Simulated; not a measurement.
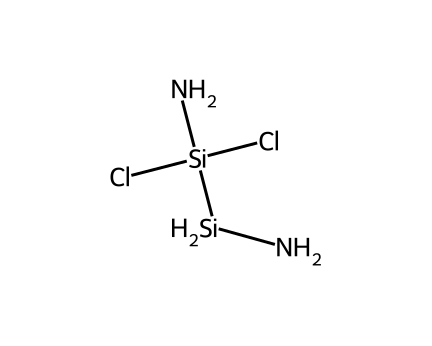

The picture comes from a calculation with the program.

A structural formula.

Transcribe the drawing into SMILES.

Answer. N[SiH2][Si](N)(Cl)Cl

What is the molecular formula?

Answer. Cl2H6N2Si2.

An optimisation with PBE0-D4/def2-TZVP gave a structure of which point group?

Answer. C1. Other conformers may differ.

The PBE0-D4/def2-TZVP relaxation behind this (12 atoms in its input) took 2.1 min of wall time on one NVIDIA H100 GPU, with 2 threads of AMD EPYC 7R13. The host and GPU were shared with other jobs. The program was a development build.
